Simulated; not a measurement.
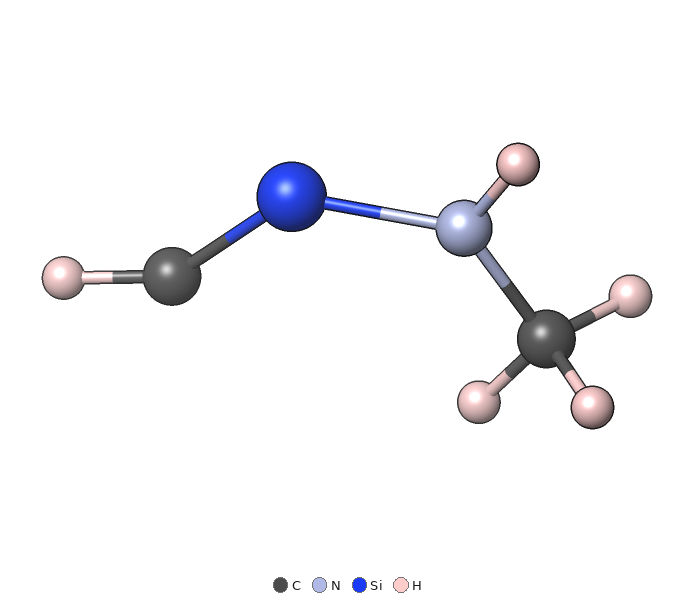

The picture shows a molecular structure as a ball-and-stick model.

The geometry was computed by an optimisation with PBE0-D4/def2-TZVP. No frequency run is at hand to confirm it as a minimum.

Describe the molecule.

The molecule is C2H5NSi. This geometry has Cs symmetry. Coordination: 1 C bent; 1 C tetrahedral; 1 N trigonal planar; 1 Si bent.

More results for the same structure follow; atom numbers are the same in all pictures, views and colours differ.

### Geometry

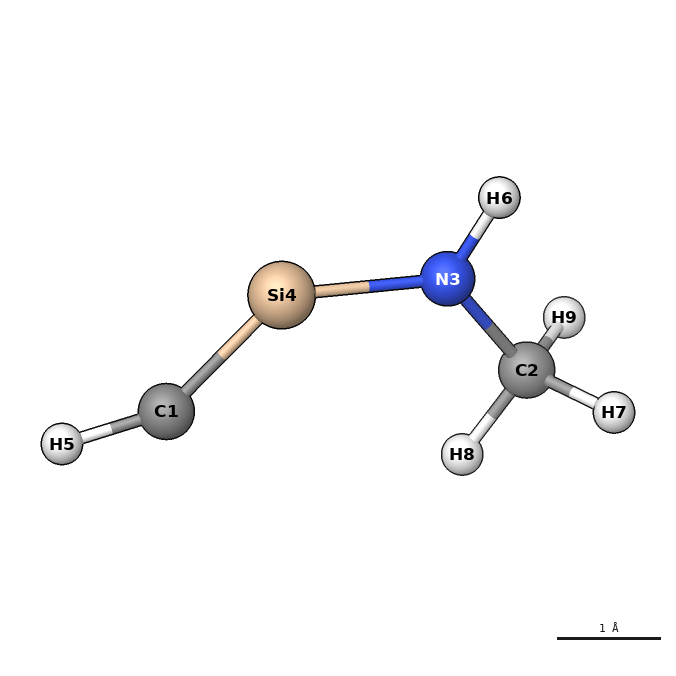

The atoms are numbered. No frequency run is at hand to confirm it as a minimum.

What are the angles Si4–C1–H5, N3–C2–H8, N3–C2–H7, C2–N3–Si4, C2–N3–H6, Si4–N3–H6, C1–Si4–N3?

```
    angle  degrees
Si4–C1–H5    145.7
 N3–C2–H8    109.2
 N3–C2–H7    111.3
C2–N3–Si4    127.1
 C2–N3–H6    114.8
Si4–N3–H6    118.1
C1–Si4–N3    131.8
```

### Electronic properties

No frequency run is at hand to confirm it as a minimum. Level of theory: RKS PBE0-D4/def2-TZVPP.

Question: Give the HOMO–LUMO gap at this level.

Answer: 3.12 eV.

Question: What is the dispersion correction?

Answer: −14.2 kJ/mol.

Question: What is the HOMO energy (Kohn–Sham orbital)?

Answer: −5.88 eV.

### Dipole moment

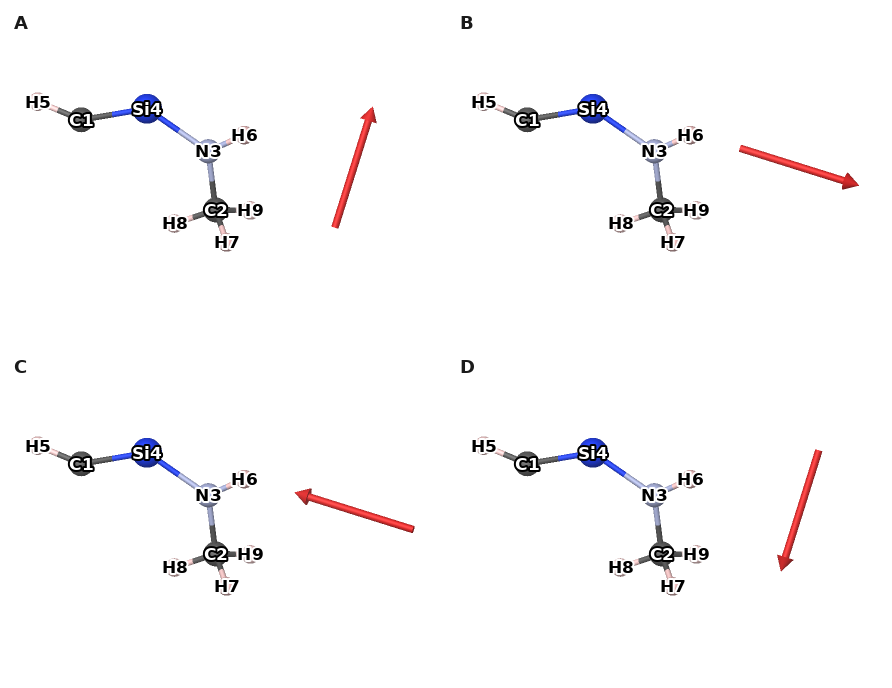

The same molecule four times, each with an arrow. No frequency run is at hand to confirm it as a minimum. Properties computed with RKS PBE0-D4/def2-TZVP.

Question: Which arrow points along the dipole moment, from the negative to the positive end?

Answer: B. The dipole moment is 3.11 D; it points from the side of H5 to the side of H7, H9 (the outermost atoms at the two ends).

### Charges

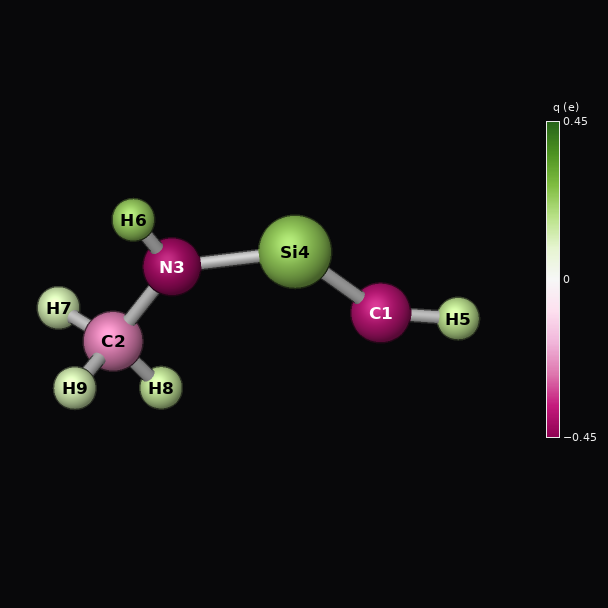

Atoms are coloured by their Mulliken charges. No frequency run is at hand to confirm it as a minimum. Method: RKS PBE0-D4/def2-TZVP.

Question: Which atom carries the highest charge (most positive or least negative)?

Answer: Si4 (0.24 e).

Question: And the lowest?

Answer: N3 (−0.42 e).

List the Mulliken charges.

```json
{"atom": "C1", "value (e)": "−0.38"}
{"atom": "C2", "value (e)": "−0.25"}
{"atom": "N3", "value (e)": "−0.42"}
{"atom": "Si4", "value (e)": "0.24"}
{"atom": "H5", "value (e)": "0.17"}
{"atom": "H6", "value (e)": "0.23"}
{"atom": "H7", "value (e)": "0.13"}
{"atom": "H8", "value (e)": "0.16"}
{"atom": "H9", "value (e)": "0.13"}
```

Mulliken values depend strongly on the basis set and can even reverse the polarity of a bond.

Wall time of the runs with 9 atoms in the input: PBE0-D4/def2-TZVPP, 3.3 s; PBE0-D4/def2-TZVP, 40 s. They ran on 2 threads of Arm Neoverse V1. Launch command: `dft run in.yaml --threads 2 --pin off --events-out ev --progress --plain --max-ram 4352MiB`. This isn't a like-for-like benchmark. The hosts were shared with other jobs. The program was a development build.
